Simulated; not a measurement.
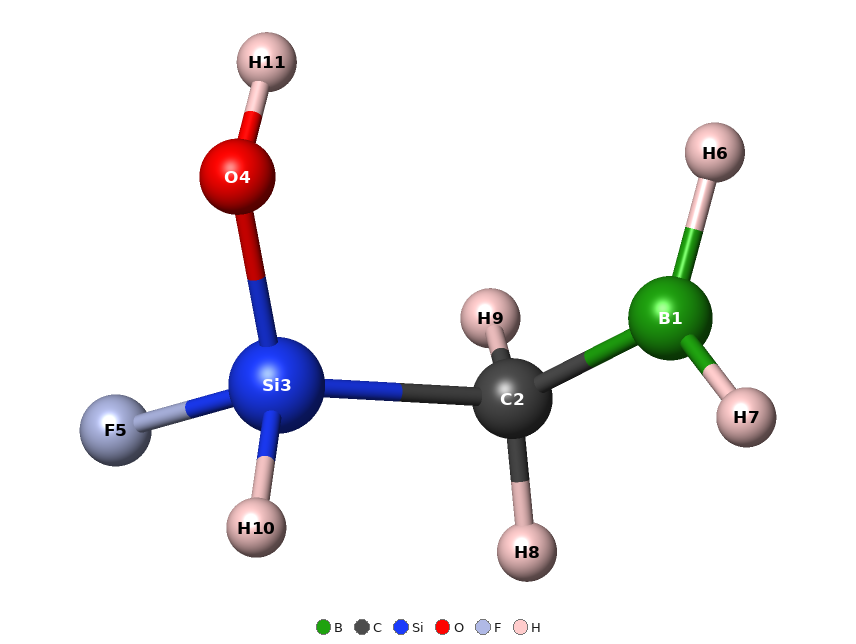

Harmonic vibrations computed with RKS PBE0-D4/def2-TZVP at a stationary point of the same level.

Q: How many imaginary frequencies does it have?

A: A minimum: no imaginary frequency, and the lowest mode lies at 56 cm⁻¹.

Q: List the wavenumbers.

A: 27 modes: 56, 139, 170, 255, 269, 319, 355, 648, 670, 745, 832, 840, 875, 901, 937, 975, 1043, 1073, 1103, 1257, 1424, 2284, 2574, 2651, 3045, 3110, 3927 cm⁻¹.

The PBE0-D4/def2-TZVP vibrational analysis behind this (11 atoms in its input) took 2.2 min of wall time on 4 threads of Arm Neoverse V1. The host was shared, and the program was a development build.
